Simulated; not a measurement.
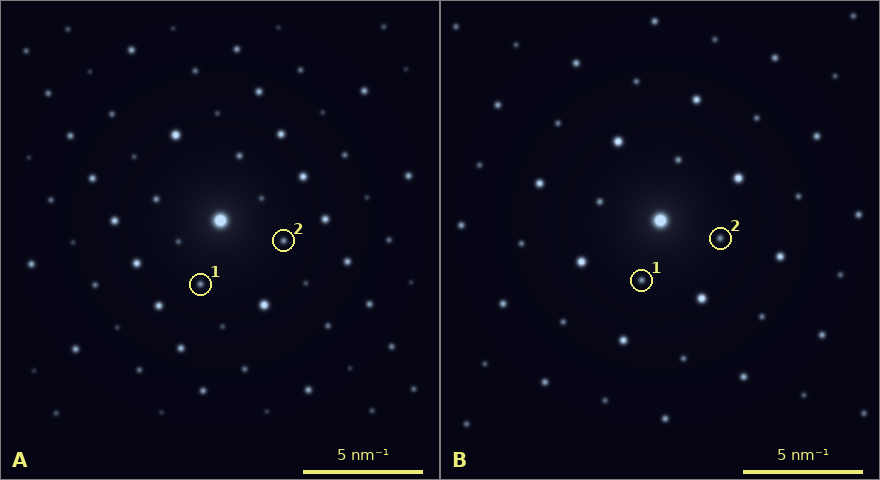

Kinematic electron diffraction patterns (120 kV, B = 0.5 Å², same scale) along [010] of the run's own cell, for the start and the end of one relaxation of CdP with DFT PBE, scalar-relativistic, plane waves, PAW. k mesh 10×14×10. The start is a generated model structure, and the relaxation ends in the nearest stationary point of its symmetry, not necessarily the ground state. Spot 1 is -1 0 -1 and spot 2 is -1 0 1 in both.

Start structure:

```
Cd P
1.0
     4.96031    0.00000    0.00000
     0.00000    3.28256    0.00000
     0.00000    0.00000    5.06451
Cd P
2 2
Direct
  0.75000 0.00000 0.68700
  0.25000 0.00000 0.31300
  0.75000 0.50000 0.18800
  0.25000 0.50000 0.81200
```

### Which pattern belongs to the start structure, and which to the relaxed one?

A is the start: its cell gives d(1) = 3.544 Å, d(2) = 3.544 Å and an angle of 88.8°. B is the relaxed structure, with d(1) = 3.780 Å (+6.7 %), d(2) = 3.780 Å (+6.7 %) and 90.0°.

### Name reflections whose intensity changes strongly on relaxation.

1 0 -2, 1 0 -4, 0 0 3 fade out of sight; 0 0 4 comes into sight; 2 0 2 goes from 26 to 53 % of the strongest spot; 0 0 2 goes from 52 to 100 % of the strongest spot. The relaxed structure has a primitive cell 2 times smaller, so superlattice reflections of the start become extinct.

### Summarise the relaxation behind the change.

The volume changed by -4.8 % to 19.62 Å³ an atom; with the mean shift removed, the atoms moved by up to 0.34 Å relative to the cell; the space group went from Pmma (No. 51) to P4/mmm (No. 123); the free energy fell by 110 meV an atom. Relaxed cell: a = 5.345 Å, b = 2.747 Å, c = 5.346 Å, α = 90.00°, β = 90.00°, γ = 90.00°.

Time and hardware: the PBE cell relaxation behind this (4 atoms in its input) took 5.7 min on one thread of Intel Xeon Platinum 8488C (Sapphire Rapids), with a peak memory of 0.78 GiB. The command was `dft run input.yaml --threads 1 --pin off --max-ram 2560MiB --backend cpu --events-out ev --progress --plain --runs-dir out`. The host was shared, and the program was a development build.
